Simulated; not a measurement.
# V: one candidate structure, part 2 of 3

Where does V go from the start given, samarium (9R) type (R-3m, No. 166)?

DFT PBE, scalar-relativistic, plane waves, PAW.

### 3 Rough relaxation on the coarse mesh

File input.yaml:

```yaml
crystal:
  lattice:
    - [1.4240939137, 0.8222010044, 6.8825565267]
    - [-1.4240939137, 0.8222010044, 6.8825565267]
    - [0.0, -1.6444020089, 6.8825565267]
  atoms:
    - { symbol: V, position: [0.0, 0.0, 0.0] }
    - { symbol: V, position: [0.22222, 0.22222, 0.22222] }
    - { symbol: V, position: [0.77778, 0.77778, 0.77778] }
basis:
  ecutwfc: 420
kpoints:
  mp_grid: { grid: [9, 9, 9] }
hamiltonian:
  xc: pbe
scf:
  occupations: { method: gaussian, width: 0.1 }
  lower_state_search: "off"
output:
  forces: true
  stress: true
  eigenvalues: true
relax:
  adjacent_minimum: "off"
  f_tol: 0.04
  max_steps: 70
  cell: { stress_tol: 0.4 }
```

Output:

```text
Warning: RAYON_NUM_THREADS=1 ignored (pool sized by the plan → 1); use --threads N
basis.fft_grid_basis auto: the FFT boxes are laid along the combinations [[1, 0, -1], [0, 1, -1], [0, 0, 1]] of the cell's own vectors, 2.848, 2.848 and 7.076 Å long. The dense box has 20×20×48 points. Along the cell's own vectors, as sized, it would have 48×48×48, 5.76 times as many. Of the 12 symmetry operations that the crystal satisfies within crystal.symmetry.tolerance (time reversal apart; of a slab, those that keep its plane) the dense box along the cell's own vectors carries 12, and the one as laid loses 8 of those. basis.fft_grid_basis: typed keeps the cell's own vectors: state it where this run's energies or levels are differenced outside the engine with another run's, or held beside a run that keeps those vectors.
Engine: dft, x86_64-unknown-linux-gnu
Pseudopotentials: kind: paw
Pseudopotential: V, paw, valence charge 13, recommended cutoff 420 eV (normal), V.paw
Functional definition: PBE
  parameter kappa = 0.804
  parameter beta = 0.06672455060314922
  exchange = pbe_x(kappa = kappa, mu = beta*pi^2/3)
  correlation = pbe_c(beta = beta)
Crystal: 3 atoms, lattice volume = 48.352 Å³
Basis set: ecut = 420 eV, 953 PW (Γ), FFT grids on a1−a3, a2−a3, a3, exchange–correlation on 40×40×96 points (8 copies of the dense FFT grid, shifted against one another)
Bands: 24, of which v1, the nominal top of the filled ones, is band 20 counted from 1 (19 counted from 0)
Symmetry: 12 space group operations
Space group: R-3m (ITA 166), of the structure as read, at distance tolerance 3.6e-5 Å
k-points: 85 of 729
Non-local potential: V, projectors of the file, l = 0: 3, l = 1: 2, l = 2: 3, l = 3: 1
PAW form: soft (Blöchl's): semilocal exchange-correlation on the pseudo side does not see the compensation charge
PAW one-centre angular grid: V, 590 points (default); XC on 64 Gauss nodes
Initial density: superposition of atomic densities (neutral atoms: chi_scale 0, normalization atom), corrected by the library's trained network
Initial wavefunctions: pseudopotential atomic-orbital guess
Functional: x = pbe(κ = 0.804, μ = 0.2195149727645171), c = pbe(β = 0.06672455060314922)
SCF iter   1: F=—  HF=-8735.970174 eV  |F-HF|=—  |Δ(HF+E_count)|=         —  Δρ=8.94e-3  dr2=8.94e-2  ethr=1.77e-3  ⟨swp⟩=2.8  Hψ=6290  notcnv=0
preconditioner: auto → Kerker (q_TF=auto, 2.632 Å⁻¹)  [metal: Δε(μ)=0.003 eV  Ē_g=2.421 eV  σ=0.100 eV  W_gap=0.02  n_scr=16 (ndim 8)  ℏωp=20.7 eV  f_vac=0.000  D(μ)=7.71/eV (n_scr^D=136)]
SCF iter   2: F=—  HF=-8735.967425 eV  |F-HF|=—  |Δ(HF+E_count)|=   2.75e-3  Δρ=3.86e-3  dr2=1.65e-2  ethr=2.29e-4  ⟨swp⟩=1.0  Hψ=2720  notcnv=0
SCF iter   3: F=—  HF=-8735.966892 eV  |F-HF|=—  |Δ(HF+E_count)|=   5.34e-4  Δρ=5.28e-4  dr2=6.30e-5  ethr=4.23e-5  ⟨swp⟩=1.0  Hψ=2044  notcnv=0
SCF iter   4: F=—  HF=-8735.966946 eV  |F-HF|=—  |Δ(HF+E_count)|=   5.46e-5  Δρ=1.40e-4  dr2=7.68e-6  ethr=1.62e-7  ⟨swp⟩=2.1  Hψ=2617  notcnv=0
SCF iter   5: F=—  HF=-8735.966946 eV  |F-HF|=—  |Δ(HF+E_count)|=   1.10e-7  Δρ=3.20e-5  dr2=4.91e-7  ethr=1.97e-8  ⟨swp⟩=2.3  Hψ=2548  notcnv=0
SCF iter   6: F=—  HF=-8735.966946 eV  |F-HF|=—  |Δ(HF+E_count)|=   4.85e-8  Δρ=1.76e-5  dr2=1.73e-7  ethr=2.56e-10  ⟨swp⟩=5.1  Hψ=7720  notcnv=0
SCF iter   7: F=-8735.966946 eV  HF=-8735.966946 eV  |F-HF|=4.75e-9  |Δ(HF+E_count)|=   1.88e-8  Δρ=3.98e-6  dr2=6.73e-9  ethr=2.56e-10  ⟨swp⟩=3.6  Hψ=6062  notcnv=0
SCF 1 converged in 7 iterations: F = -8735.966946 eV  dr2 = 6.73e-9
relax step   1: F+E_penalty+E_count = -8735.96694622 eV  Δ(F+E_penalty+E_count) = +0.000e0 eV  max|allowed force component| = 2.791e-2 eV/Å  Δτ_max = 0.0000 Å  P = -19.392 GPa  Ω = 48.352 Å³  (7 SCF iters, dr2 threshold 1.00e-7 eV, accepted)
Crystal: 3 atoms, lattice volume = 42.195 Å³
Basis set: ecut = 420 eV, 839 PW (Γ), FFT grids on a1−a3, a2−a3, a3, exchange–correlation on 40×40×96 points (8 copies of the dense FFT grid, shifted against one another)
Initial density: handed on by an earlier stage of this run
Initial wavefunctions: those handed on with the density
iter 1 solved again at ethr=1.35e-4 eV; its pass at ethr=3.10e-3 eV (dr2=5.27e-2 eV) is discarded
SCF iter   1: F=—  HF=-8736.448904 eV  |F-HF|=—  |Δ(HF+E_count)|=         —  Δρ=1.15e-2  dr2=5.36e-2  ethr=1.35e-4  ⟨swp⟩=1.0  Hψ=11471  notcnv=0
preconditioner: auto → none  [metal: Δε(μ)=0.001 eV  Ē_g=2.817 eV  σ=0.100 eV  W_gap=0.00  n_scr=4 (ndim 8)  ℏωp=22.1 eV  f_vac=0.000  D(μ)=6.54/eV (n_scr^D=100)]
SCF iter   2: F=—  HF=-8736.436901 eV  |F-HF|=—  |Δ(HF+E_count)|=   1.20e-2  Δρ=3.30e-3  dr2=1.73e-3  ethr=1.35e-4  ⟨swp⟩=3.0  Hψ=4072  notcnv=0
SCF iter   3: F=—  HF=-8736.437301 eV  |F-HF|=—  |Δ(HF+E_count)|=   4.00e-4  Δρ=1.42e-3  dr2=4.85e-4  ethr=4.43e-6  ⟨swp⟩=2.5  Hψ=3193  notcnv=0
SCF iter   4: F=—  HF=-8736.437735 eV  |F-HF|=—  |Δ(HF+E_count)|=   4.34e-4  Δρ=6.14e-4  dr2=9.94e-4  ethr=1.24e-6  ⟨swp⟩=2.2  Hψ=3291  notcnv=0
SCF iter   5: F=—  HF=-8736.437643 eV  |F-HF|=—  |Δ(HF+E_count)|=   9.21e-5  Δρ=1.12e-4  dr2=4.07e-6  ethr=1.24e-6  ⟨swp⟩=2.0  Hψ=2722  notcnv=0
SCF iter   6: F=—  HF=-8736.437635 eV  |F-HF|=—  |Δ(HF+E_count)|=   8.03e-6  Δρ=1.99e-5  dr2=1.07e-7  ethr=7.69e-10  ⟨swp⟩=4.1  Hψ=7245  notcnv=0
SCF iter   7: F=-8736.437635 eV  HF=-8736.437635 eV  |F-HF|=5.32e-9  |Δ(HF+E_count)|=   4.10e-8  Δρ=2.22e-6  dr2=5.80e-9  ethr=2.74e-10  ⟨swp⟩=1.5  Hψ=6221  notcnv=0
SCF 2 converged in 7 iterations: F = -8736.437635 eV  dr2 = 5.80e-9
relax step   2: F+E_penalty+E_count = -8736.43763526 eV  Δ(F+E_penalty+E_count) = -4.707e-1 eV  max|allowed force component| = 1.258e-2 eV/Å  Δτ_max = 0.0023 Å  P = -2.203 GPa  Ω = 42.195 Å³  energy of the carried Pulay correction = +2.617e-3 eV  (7 SCF iters, dr2 threshold 3.00e-7 eV, accepted)
Crystal: 3 atoms, lattice volume = 41.321 Å³
Basis set: ecut = 420 eV, 827 PW (Γ), FFT grids on a1−a3, a2−a3, a3, exchange–correlation on 40×40×96 points (8 copies of the dense FFT grid, shifted against one another)
iter 1 solved again at ethr=1.70e-5 eV; its pass at ethr=3.10e-3 eV (dr2=6.64e-3 eV) is discarded
SCF iter   1: F=—  HF=-8736.470595 eV  |F-HF|=—  |Δ(HF+E_count)|=         —  Δρ=5.45e-3  dr2=6.70e-3  ethr=1.70e-5  ⟨swp⟩=1.3  Hψ=11862  notcnv=0
preconditioner: auto → none  [metal: Δε(μ)=0.008 eV  Ē_g=2.844 eV  σ=0.100 eV  W_gap=0.04  n_scr=4 (ndim 8)  ℏωp=22.4 eV  f_vac=0.000  D(μ)=6.34/eV (n_scr^D=100)]
SCF iter   2: F=—  HF=-8736.469077 eV  |F-HF|=—  |Δ(HF+E_count)|=   1.52e-3  Δρ=2.15e-3  dr2=5.71e-4  ethr=1.70e-5  ⟨swp⟩=2.4  Hψ=2804  notcnv=0
SCF iter   3: F=—  HF=-8736.469110 eV  |F-HF|=—  |Δ(HF+E_count)|=   3.26e-5  Δρ=6.26e-4  dr2=4.25e-5  ethr=1.46e-6  ⟨swp⟩=1.0  Hψ=2046  notcnv=0
SCF iter   4: F=—  HF=-8736.469115 eV  |F-HF|=—  |Δ(HF+E_count)|=   5.21e-6  Δρ=1.13e-4  dr2=5.01e-6  ethr=1.09e-7  ⟨swp⟩=2.1  Hψ=2789  notcnv=0
SCF iter   5: F=—  HF=-8736.469114 eV  |F-HF|=—  |Δ(HF+E_count)|=   1.03e-6  Δρ=2.68e-5  dr2=1.39e-6  ethr=1.28e-8  ⟨swp⟩=2.2  Hψ=3219  notcnv=0
SCF iter   6: F=-8736.469114 eV  HF=-8736.469114 eV  |F-HF|=1.60e-7  |Δ(HF+E_count)|=   1.57e-7  Δρ=1.17e-5  dr2=1.82e-7  ethr=7.69e-10  ⟨swp⟩=3.3  Hψ=7280  notcnv=0
SCF 3 converged in 6 iterations: F = -8736.469114 eV  dr2 = 1.82e-7
relax step   3: F+E_penalty+E_count = -8736.46911359 eV  Δ(F+E_penalty+E_count) = -3.148e-2 eV  max|allowed force component| = 6.583e-3 eV/Å  Δτ_max = 0.0007 Å  P = +1.273 GPa  Ω = 41.321 Å³  energy of the carried Pulay correction = +3.025e-3 eV  (6 SCF iters, dr2 threshold 3.00e-7 eV, accepted)
Crystal: 3 atoms, lattice volume = 40.291 Å³
Basis set: ecut = 420 eV, 803 PW (Γ), FFT grids on a1−a3, a2−a3, a3, exchange–correlation on 40×40×96 points (8 copies of the dense FFT grid, shifted against one another)
iter 1 solved again at ethr=1.80e-4 eV; its pass at ethr=3.10e-3 eV (dr2=7.01e-2 eV) is discarded
SCF iter   1: F=—  HF=-8736.506407 eV  |F-HF|=—  |Δ(HF+E_count)|=         —  Δρ=1.46e-2  dr2=7.04e-2  ethr=1.80e-4  ⟨swp⟩=1.1  Hψ=12184  notcnv=0
preconditioner: auto → none  [metal: Δε(μ)=0.004 eV  Ē_g=2.971 eV  σ=0.100 eV  W_gap=0.02  n_scr=6 (ndim 8)  ℏωp=22.7 eV  f_vac=0.000  D(μ)=5.95/eV (n_scr^D=88)]
SCF iter   2: F=—  HF=-8736.487897 eV  |F-HF|=—  |Δ(HF+E_count)|=   1.85e-2  Δρ=5.09e-3  dr2=4.48e-3  ethr=1.80e-4  ⟨swp⟩=2.4  Hψ=2808  notcnv=0
SCF iter   3: F=—  HF=-8736.487547 eV  |F-HF|=—  |Δ(HF+E_count)|=   3.50e-4  Δρ=1.76e-3  dr2=9.51e-4  ethr=1.15e-5  ⟨swp⟩=2.4  Hψ=2651  notcnv=0
SCF iter   4: F=—  HF=-8736.487591 eV  |F-HF|=—  |Δ(HF+E_count)|=   4.41e-5  Δρ=4.72e-4  dr2=4.94e-4  ethr=2.44e-6  ⟨swp⟩=2.0  Hψ=2640  notcnv=0
SCF iter   5: F=—  HF=-8736.487549 eV  |F-HF|=—  |Δ(HF+E_count)|=   4.26e-5  Δρ=1.57e-4  dr2=3.19e-5  ethr=1.27e-6  ⟨swp⟩=2.0  Hψ=2627  notcnv=0
SCF iter   6: F=—  HF=-8736.487633 eV  |F-HF|=—  |Δ(HF+E_count)|=   8.45e-5  Δρ=5.62e-5  dr2=3.80e-7  ethr=8.17e-8  ⟨swp⟩=2.1  Hψ=2660  notcnv=0
SCF iter   7: F=-8736.487633 eV  HF=-8736.487633 eV  |F-HF|=2.11e-8  |Δ(HF+E_count)|=   1.18e-7  Δρ=1.10e-5  dr2=3.96e-8  ethr=7.69e-10  ⟨swp⟩=5.8  Hψ=7748  notcnv=0
SCF 4 converged in 7 iterations: F = -8736.487633 eV  dr2 = 3.96e-8
relax step   4: F+E_penalty+E_count = -8736.48763332 eV  Δ(F+E_penalty+E_count) = -1.852e-2 eV  max|allowed force component| = 1.583e-2 eV/Å  Δτ_max = 0.0014 Å  P = +5.626 GPa  Ω = 40.291 Å³  energy of the carried Pulay correction = +3.533e-3 eV  (7 SCF iters, dr2 threshold 3.00e-7 eV, accepted)
Crystal: 3 atoms, lattice volume = 41.298 Å³
Basis set: ecut = 420 eV, 821 PW (Γ), FFT grids on a1−a3, a2−a3, a3, exchange–correlation on 40×40×96 points (8 copies of the dense FFT grid, shifted against one another)
iter 1 solved again at ethr=3.22e-5 eV; its pass at ethr=3.10e-3 eV (dr2=1.25e-2 eV) is discarded
SCF iter   1: F=—  HF=-8736.511169 eV  |F-HF|=—  |Δ(HF+E_count)|=         —  Δρ=6.09e-3  dr2=1.28e-2  ethr=3.22e-5  ⟨swp⟩=1.3  Hψ=12035  notcnv=0
preconditioner: auto → none  [metal: Δε(μ)=0.005 eV  Ē_g=2.873 eV  σ=0.100 eV  W_gap=0.03  n_scr=4 (ndim 8)  ℏωp=22.4 eV  f_vac=0.000  D(μ)=5.67/eV (n_scr^D=82)]
SCF iter   2: F=—  HF=-8736.508088 eV  |F-HF|=—  |Δ(HF+E_count)|=   3.08e-3  Δρ=2.14e-3  dr2=1.16e-3  ethr=3.22e-5  ⟨swp⟩=2.2  Hψ=2545  notcnv=0
SCF iter   3: F=—  HF=-8736.508129 eV  |F-HF|=—  |Δ(HF+E_count)|=   4.07e-5  Δρ=6.95e-4  dr2=2.37e-4  ethr=2.97e-6  ⟨swp⟩=2.1  Hψ=2585  notcnv=0
SCF iter   4: F=—  HF=-8736.508197 eV  |F-HF|=—  |Δ(HF+E_count)|=   6.84e-5  Δρ=3.18e-4  dr2=2.29e-4  ethr=6.08e-7  ⟨swp⟩=2.2  Hψ=3079  notcnv=0
SCF iter   5: F=—  HF=-8736.508181 eV  |F-HF|=—  |Δ(HF+E_count)|=   1.60e-5  Δρ=1.12e-4  dr2=1.98e-5  ethr=5.87e-7  ⟨swp⟩=1.0  Hψ=2040  notcnv=0
SCF iter   6: F=—  HF=-8736.508180 eV  |F-HF|=—  |Δ(HF+E_count)|=   1.75e-6  Δρ=2.77e-5  dr2=4.40e-7  ethr=5.09e-8  ⟨swp⟩=2.1  Hψ=2631  notcnv=0
SCF iter   7: F=-8736.508180 eV  HF=-8736.508180 eV  |F-HF|=9.39e-9  |Δ(HF+E_count)|=   5.28e-8  Δρ=3.72e-6  dr2=1.21e-8  ethr=7.69e-10  ⟨swp⟩=4.9  Hψ=6467  notcnv=0
SCF 5 converged in 7 iterations: F = -8736.508180 eV  dr2 = 1.21e-8
relax step   5: F+E_penalty+E_count = -8736.50817959 eV  Δ(F+E_penalty+E_count) = -2.055e-2 eV  max|allowed force component| = 1.742e-2 eV/Å  Δτ_max = 0.0011 Å  P = +1.033 GPa  Ω = 41.298 Å³  energy of the carried Pulay correction = +3.050e-3 eV  (7 SCF iters, dr2 threshold 3.00e-7 eV, accepted)
Crystal: 3 atoms, lattice volume = 41.494 Å³
Basis set: ecut = 420 eV, 833 PW (Γ), FFT grids on a1−a3, a2−a3, a3, exchange–correlation on 40×40×96 points (8 copies of the dense FFT grid, shifted against one another)
iter 1 solved again at ethr=1.14e-5 eV; its pass at ethr=3.10e-3 eV (dr2=4.45e-3 eV) is discarded
SCF iter   1: F=—  HF=-8736.515687 eV  |F-HF|=—  |Δ(HF+E_count)|=         —  Δρ=3.28e-3  dr2=4.43e-3  ethr=1.14e-5  ⟨swp⟩=1.4  Hψ=11811  notcnv=0
preconditioner: auto → none  [metal: Δε(μ)=0.006 eV  Ē_g=2.872 eV  σ=0.100 eV  W_gap=0.03  n_scr=6 (ndim 8)  ℏωp=22.3 eV  f_vac=0.000  D(μ)=5.38/eV (n_scr^D=70)]
SCF iter   2: F=—  HF=-8736.514716 eV  |F-HF|=—  |Δ(HF+E_count)|=   9.71e-4  Δρ=1.13e-3  dr2=2.61e-4  ethr=1.14e-5  ⟨swp⟩=2.0  Hψ=2539  notcnv=0
SCF iter   3: F=—  HF=-8736.514766 eV  |F-HF|=—  |Δ(HF+E_count)|=   5.02e-5  Δρ=4.05e-4  dr2=9.47e-5  ethr=6.69e-7  ⟨swp⟩=2.0  Hψ=2583  notcnv=0
SCF iter   4: F=—  HF=-8736.514765 eV  |F-HF|=—  |Δ(HF+E_count)|=   6.64e-7  Δρ=1.26e-4  dr2=3.09e-5  ethr=2.43e-7  ⟨swp⟩=2.0  Hψ=2643  notcnv=0
SCF iter   5: F=—  HF=-8736.514762 eV  |F-HF|=—  |Δ(HF+E_count)|=   3.32e-6  Δρ=4.27e-5  dr2=6.30e-7  ethr=7.93e-8  ⟨swp⟩=2.1  Hψ=2670  notcnv=0
SCF iter   6: F=-8736.514762 eV  HF=-8736.514762 eV  |F-HF|=1.32e-8  |Δ(HF+E_count)|=   3.77e-8  Δρ=1.47e-5  dr2=2.33e-8  ethr=7.69e-10  ⟨swp⟩=5.7  Hψ=7729  notcnv=0
SCF 6 converged in 6 iterations: F = -8736.514762 eV  dr2 = 2.33e-8
relax step   6: F+E_penalty+E_count = -8736.51476222 eV  Δ(F+E_penalty+E_count) = -6.583e-3 eV  max|allowed force component| = 1.369e-2 eV/Å  Δτ_max = 0.0003 Å  P = +0.158 GPa  Ω = 41.494 Å³  energy of the carried Pulay correction = +2.966e-3 eV  (6 SCF iters, dr2 threshold 3.00e-7 eV, accepted)
Basis set: ecut = 420 eV, 833 PW (Γ), FFT grids on a1−a3, a2−a3, a3, exchange–correlation on 36×36×100 points (8 copies of the dense FFT grid, shifted against one another)
Initial wavefunctions: pseudopotential atomic-orbital guess (no wavefunctions were taken with the density)
iter 1 solved again at ethr=2.65e-8 eV; its pass at ethr=3.10e-3 eV (dr2=1.03e-5 eV) is discarded
SCF iter   1: F=—  HF=-8736.511948 eV  |F-HF|=—  |Δ(HF+E_count)|=         —  Δρ=3.37e-4  dr2=5.58e-6  ethr=2.65e-8  ⟨swp⟩=3.0  Hψ=11825  notcnv=0
preconditioner: auto → none  [metal: Δε(μ)=0.006 eV  Ē_g=2.877 eV  σ=0.100 eV  W_gap=0.03  n_scr=6 (ndim 8)  ℏωp=22.3 eV  f_vac=0.000  D(μ)=5.33/eV (n_scr^D=70)]
SCF iter   2: F=—  HF=-8736.511972 eV  |F-HF|=—  |Δ(HF+E_count)|=   2.38e-5  Δρ=1.73e-4  dr2=2.31e-6  ethr=1.43e-8  ⟨swp⟩=2.0  Hψ=3695  notcnv=0
SCF iter   3: F=—  HF=-8736.511972 eV  |F-HF|=—  |Δ(HF+E_count)|=   4.81e-8  Δρ=4.87e-5  dr2=7.64e-7  ethr=5.91e-9  ⟨swp⟩=2.0  Hψ=2679  notcnv=0
SCF iter   4: F=—  HF=-8736.511971 eV  |F-HF|=—  |Δ(HF+E_count)|=   2.14e-7  Δρ=8.77e-6  dr2=1.09e-8  ethr=1.96e-9  ⟨swp⟩=3.0  Hψ=3983  notcnv=0
SCF iter   5: F=—  HF=-8736.511971 eV  |F-HF|=—  |Δ(HF+E_count)|=   1.08e-8  Δρ=2.79e-6  dr2=2.16e-8  ethr=2.79e-11  ⟨swp⟩=2.2  Hψ=3295  notcnv=0
SCF iter   6: F=-8736.511971 eV  HF=-8736.511971 eV  |F-HF|=5.69e-10  |Δ(HF+E_count)|=   2.18e-9  Δρ=8.12e-7  dr2=6.50e-10  ethr=4.92e-12  ⟨swp⟩=2.0  Hψ=6740  notcnv=0
SCF 7 converged in 6 iterations: F = -8736.511971 eV  dr2 = 6.50e-10
relax step   7: F+E_penalty+E_count = -8736.51197130 eV  Δ(F+E_penalty+E_count) = +2.791e-3 eV  max|allowed force component| = 1.369e-2 eV/Å  Δτ_max = 0.0000 Å  P = +0.177 GPa  Ω = 41.494 Å³  stress off target by 2.12e-1 GPa  SCF on the basis re-selected at this cell (its energy is not comparable with the rows above)  (6 SCF iters)
basis re-selected at this cell: Δ(F+E_penalty+E_count) = +2.791e-3 eV, ΔP = +0.019 GPa vs the last step (what re-selecting the basis moved, of the pressure what is left beyond the Pulay correction that the steps carried, after the strain that the cell walked since its last selection, with what the two solves' SCF thresholds leave and, on support functions, any second-order correction that the steps lacked; it is no measure of the basis error at this ecutwfc). The dense FFT grid was sized anew with the basis: this SCF ran on 18×18×50 points, the steps before it on 20×20×48, so part of this shift can come from that change (see relax.cell in the input reference). This SCF's stress stands 2.12e-1 GPa from its target on what of the cell is left free (relax.cell.stress_tol is 4.00e-1 GPa) and its largest allowed force component is 1.37e-2 eV/Å (relax.f_tol is 4.00e-2 eV/Å): within both
SCF converged after 6 iterations
Free energy (F): -8736.511971 eV
Harris-Foulkes:  -8736.511971 eV  (|F-HF|=5.69e-10)
Internal energy: -8736.485337 eV  (E = F + TS)
E sigma→0 (E₀):  -8736.498654 eV
Entropy (-TS):   -0.026634 eV (-8.878 meV/atom)
Fermi energy:    16.358194 eV
--- Per-component energies (eV) ---
  E_band       = -451.233268
  E_kinetic    = 1008.082078
  E_local      = -2751.766440  (includes V_loc(G=0)·N_el)
  E_nonlocal   = -136.152970
  E_hartree    = 1258.606074
  E_xc         = -390.892481
  E_vxc        = -495.508191  (∫ρ·V_xc dr)
  E_paw        = -3338.136788  (= ΣΔE_a)
  E_vpaw       = -593.100278  (= ΣTr[D̂ρ^β])
  E_aug_tail   = 0.000784  (compensation charges beyond the density's cutoff)
  E_ewald      = -4386.225594
  E_smearing   = -0.026634  (= −TS)
  E_closure    = -0.000000  (closes the sum)
  Σ components = -8736.511971   (vs F -8736.511971, Δ=0.00e0)
--- Forces (eV/Å), atoms counted from 1 ---
  atom   1  V      0.00000000    -0.00000000     0.00000000
  atom   2  V      0.00000000     0.00000000    -0.01369185
  atom   3  V      0.00000000    -0.00000000     0.01369185
  max |Σ_I F_I| component: 9.25e-18 eV/Å
--- Stress (GPa, compression-positive) ---
        0.158934       0.000000      -0.000000
        0.000000       0.158934      -0.000000
       -0.000000      -0.000000       0.212149
  P = ⅓ Tr σ = 0.1767 GPa (1.767 kbar)
--- Band table (eV; the first three rows and the last of 85) ---
  k-point 0: bands = ["-47.6430", "-47.5598", "-47.5558", "-21.5992", "-21.5742", "-21.0860", "-20.9810", "-20.9810", "-20.9585", "-20.9585", "-20.9188", "-20.9188", "9.5093", "12.2295", "12.2361", "15.4445", "15.4510", "15.8606", "16.6433", "16.6433", "16.7449", "16.7449", "16.9518", "16.9518"]
  k-point 1: bands = ["-47.6217", "-47.5453", "-47.5371", "-21.5899", "-21.5437", "-21.0922", "-21.0762", "-21.0503", "-21.0197", "-21.0056", "-20.9828", "-20.9375", "9.9447", "12.4705", "12.7163", "15.1992", "15.2526", "15.9526", "16.3725", "16.5846", "16.7874", "16.9224", "17.0381", "17.2232"]
  k-point 2: bands = ["-47.5665", "-47.5053", "-47.4934", "-21.5568", "-21.5114", "-21.3206", "-21.2674", "-21.2468", "-21.1007", "-21.0666", "-21.0435", "-20.9859", "11.1159", "13.0580", "13.5764", "14.8177", "14.8832", "15.7496", "16.0672", "16.2648", "16.8413", "17.4766", "17.5006", "17.7473"]
  k-point 84: bands = ["-47.5982", "-47.5919", "-47.5141", "-21.7149", "-21.2794", "-21.2436", "-21.0856", "-21.0331", "-21.0156", "-21.0138", "-20.9655", "-20.9467", "10.7151", "10.8310", "13.3085", "15.5511", "15.6264", "15.7070", "16.3544", "16.6096", "16.6613", "16.9316", "17.0502", "17.1720"]
--- Relaxed structure (6 steps of the walk, 6 accepted, 1 SCFs on fresh bases) ---
  F+E_penalty+E_count = -8736.51197130 eV   max|allowed force component| = 1.369e-2 eV/Å   (the final SCF, on the basis selected at the relaxed cell)
  cell:  # Å, volume = 41.4939 Å³
    - [1.3058555708553734, 0.7539360653391125, 7.024308533496596]
    - [-1.3058555708553734, 0.7539360653391125, 7.024308533496596]
    - [3.1709853665571787e-34, -1.507872130729254, 7.024308533491119]
  atoms:
    - { symbol: V, position: [-1.4002576814193248e-20, -1.400257681418633e-20, -1.400257681420335e-20] }
    - { symbol: V, position: [0.22228482861209048, 0.22228482861209048, 0.2222848286120905] }
    - { symbol: V, position: [0.7777151713879095, 0.7777151713879095, 0.7777151713879095] }
```

It took 18 s on 1 thread of an x86-64 CPU, shared host; peak memory 0.42 GiB.

Relaxation path:

```csv
step,energy from step 1 (eV/cell),largest force component (eV/Å),pressure (GPa),volume (Å³)
1,0.0000,0.0279,-19.39,48.35
2,-0.4707,0.0126,-2.20,42.19
3,-0.5022,0.0066,1.27,41.32
4,-0.5207,0.0158,5.63,40.29
5,-0.5412,0.0174,1.03,41.30
6,-0.5478,0.0137,0.16,41.49
7,-0.5450,0.0137,0.18,41.49
```

Step 1 is the start. Step 7 repeats the geometry before it on a plane-wave basis chosen anew for that cell, so its energy need not be comparable with the rows above.

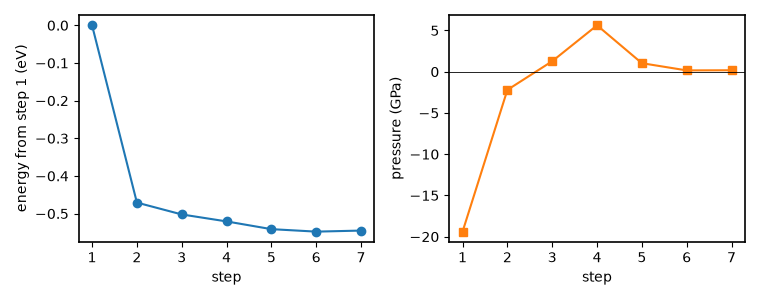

Energy and pressure along the relaxation.

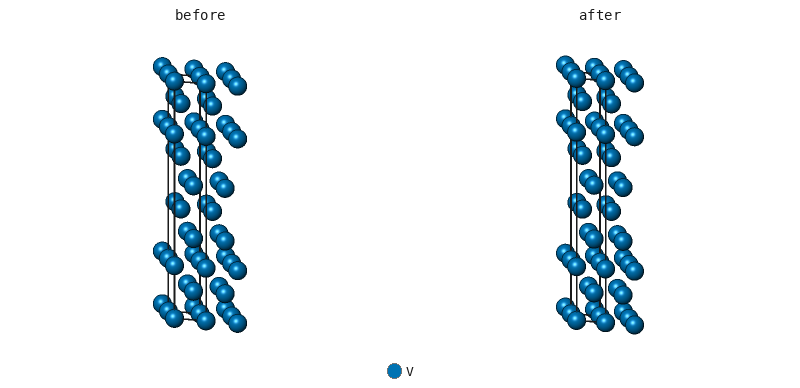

Before and after, at one scale.

Lengths and angles in the start's conventional setting:

|  | before | after | change |
| --- | --- | --- | --- |
| a (Å) | 2.848 | 2.612 | -8.3 % |
| b (Å) | 2.848 | 2.612 | -8.3 % |
| c (Å) | 20.648 | 21.073 | +2.1 % |
| volume (Å³/atom) | 16.12 | 13.83 | -14.2 % |
| shortest distance (Å) | 2.823 | 2.612 | -7.5 % |
| space group (0.01 Å) | R-3m | R-3m | same |

The run keeps the 12 symmetry operations of the start, so it could not have lowered the symmetry.

(Part 2 of 3 ends here.)
